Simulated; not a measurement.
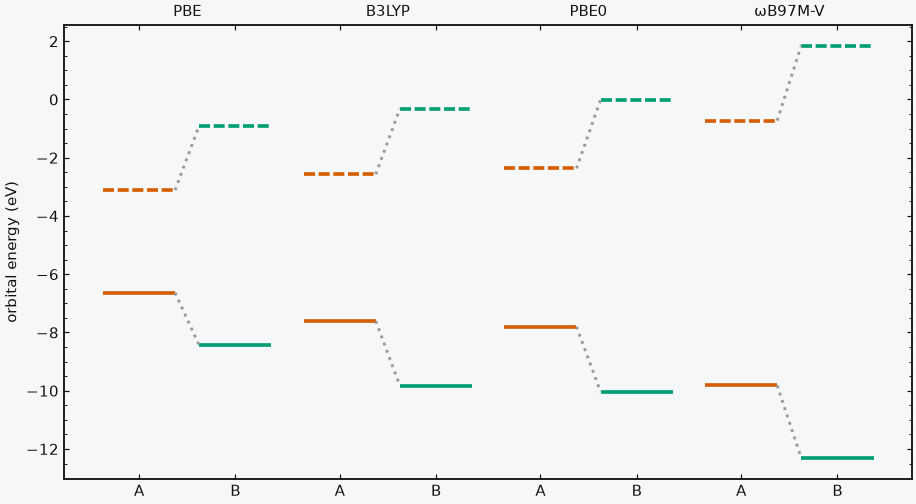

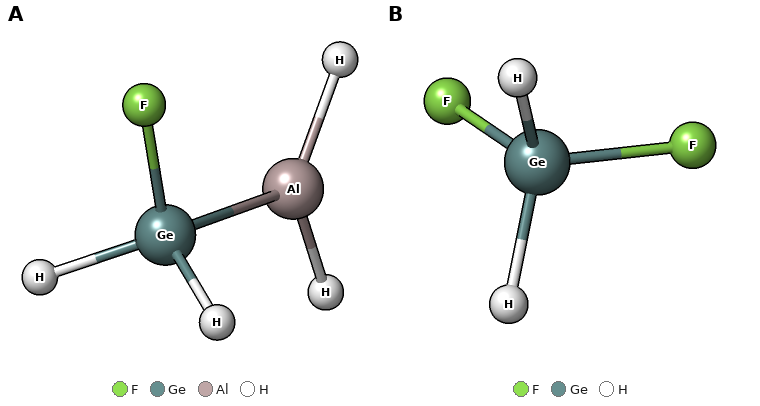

One change: A, AlGeH₄F (SMILES [F][GeH2][AlH2]), becomes B, GeH₂F₂ (SMILES [F][GeH2][F]). AlH₂ on Ge is replaced by F. HOMO (solid) and LUMO (dashed) computed in def2-TZVPP at PBE0-D4/def2-TZVP geometries, both minima by their frequencies, gas phase. Empty levels above zero depend strongly on the basis.

Question: What does the change do to HOMO and LUMO?

Answer: PBE: the HOMO falls by 1.81 eV, the LUMO rises by 2.21 eV, and the separation goes from 3.53 to 7.55 eV. B3LYP: the HOMO falls by 2.22 eV, the LUMO rises by 2.26 eV, and the separation goes from 5.04 to 9.52 eV. PBE0: the HOMO falls by 2.24 eV, the LUMO rises by 2.35 eV, and the separation goes from 5.43 to 10.02 eV. ωB97M-V: the HOMO falls by 2.50 eV, the LUMO rises by 2.57 eV, and the separation goes from 9.09 to 14.17 eV.

Question: Do the functionals agree on the effect?

Answer: They agree on the direction for both levels; the HOMO shift lies between −2.50 and −1.81 eV and the LUMO shift between 2.21 and 2.57 eV, while the separations themselves differ by up to 6.6 eV between functionals.
